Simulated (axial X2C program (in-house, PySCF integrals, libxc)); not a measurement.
## Run report: RfLi⁺, relativistic diatomic calculation

System: RfLi⁺, single determinant with M_S = 1 and |Λ| = 2.
Method: PBE0, spin-free X2C-1e, Rf dyall-cv3z, Li dyall-cv3z (cores contracted) (axial X2C program (in-house, PySCF integrals, libxc)).

### The input
```
{"zs": [104, 3], "q": 1, "bas": ["dyall-cv3z", "dyall-cv3z"], "levels": ["PBE0", "HF", "B3LYP"], "cc": true, "r0": 2.9, "thr": -1.0, "nmax": 90, "npts": 10, "nst": 2, "ntry": 6}
```

The line is the task of a batch: nuclear charges, charge, bases, the levels to run, a first guess of the distance and further settings. This report covers PBE0 without spin-orbit coupling. The log is that of the reference distance 3.172 Å.

Hardware: 1 thread of Arm Neoverse V1, 24 GiB of memory available, shared host.

The run was one of a batch that the task file lists, launched with:
```bash
python <driver script> task.json out
```

### Output
```
spin-free X2C-1e  PBE0
basis functions 263  fitting functions 1149  grid points 5088
iter        total energy     max residual
   1     -38536.606062639     1.37e+00
   2     -38536.607356178     2.56e-04
   3     -38536.607356659     4.35e-04
   4     -38536.607356696     3.01e-04
   5     -38536.607356700     7.91e-06
converged
one-electron -52162.68444934  Coulomb 14192.31758166  exact exchange -151.73646366  xc functional -466.55424283  nuclear repulsion 52.05021747
```

### The points of the curve

| R (Å) | E (hartree) | dipole (D; origin at the first atom, positive when the second is positive) | highest filled (eV) | lowest empty (eV) |
| --- | --- | --- | --- | --- |
| 2.982 | −38536.605710 | 7.85 | −8.45 | −6.34 |
| 3.077 | −38536.606847 | 8.16 | −8.43 | −6.27 |
| 3.172 | −38536.607357 | 8.48 | −8.41 | −6.22 |
| 3.283 | −38536.607358 | 8.86 | −8.38 | −6.16 |
| 3.394 | −38536.606867 | 9.23 | −8.35 | −6.10 |

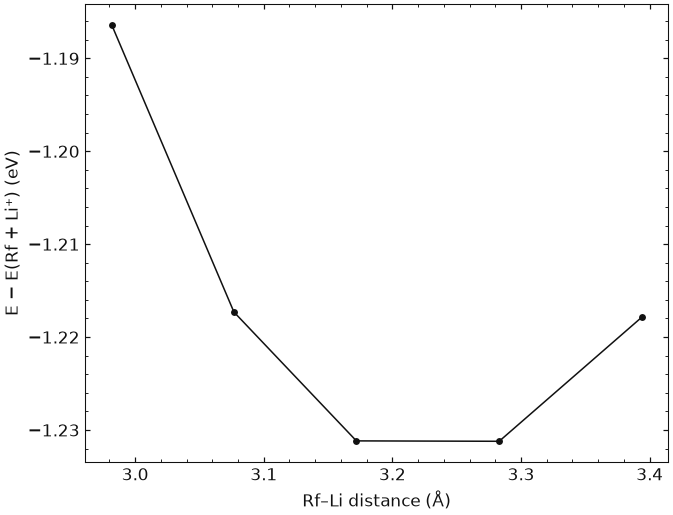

Figure 1. Energy at 5 bond lengths, for one set of occupations held fixed; the line joins the points. A polynomial of degree 3 through 5 points gives rₑ = 3.226 Å, ωₑ = 222.9 cm⁻¹ and Bₑ = 0.2370 cm⁻¹. The minimum lies 1.23 eV below Rf + Li⁺, each computed as one determinant at the same level.

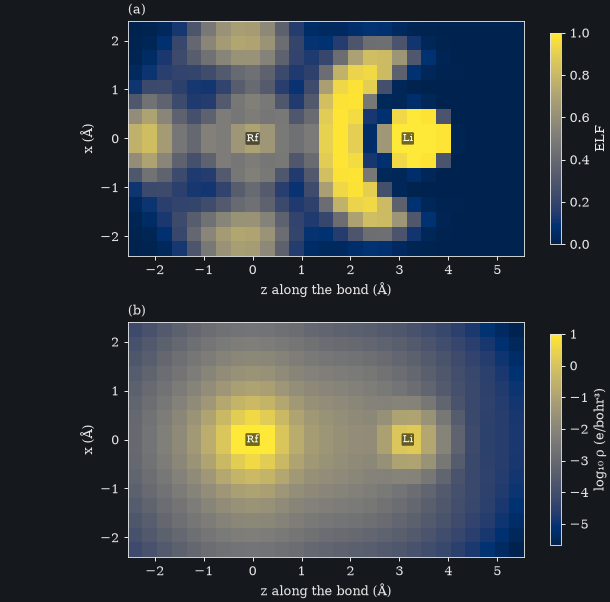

Figure 2. (a) electron localisation function; (b) electron density on a logarithmic scale, in a plane that holds the axis, at 3.17 Å, on points 0.3 Å apart (one half computed, the other mirrored); the structure near the nuclei is finer than these points.

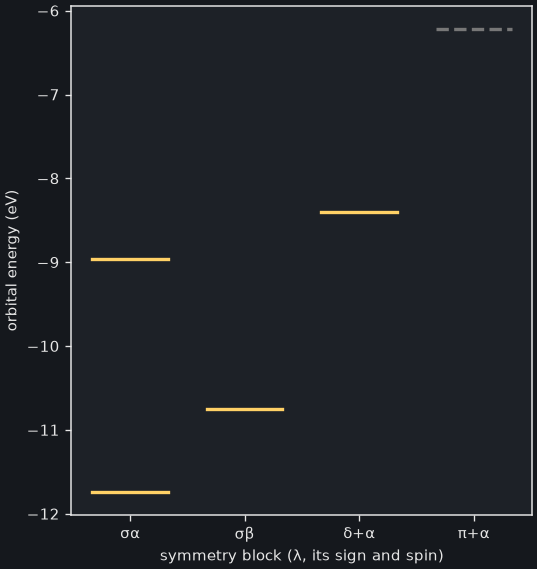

Figure 3. Orbital energies near the frontier at 3.17 Å, filled (solid) and empty (dashed); a label such as π−α means λ = −1 and α spin. The highest filled orbital (δ+α; 100 % Rf d) lies at −8.41 eV, the lowest empty one (π+α; 82 % Rf d, 12 % Li p) at −6.22 eV.

### Results in brief

- outcome: converged
- bond length rₑ: 3.226 Å
- ωₑ: 222.9 cm⁻¹
- energy at the minimum: −38536.60743 hartree
- depth below the fragments: 1.23 eV
- largest ⟨S²⟩ along the curve: 2.02
- wall time: 9.1 s
- peak memory: 0.56 GiB

### Notes

To bear in mind: 5 of the 10 points asked for were kept.
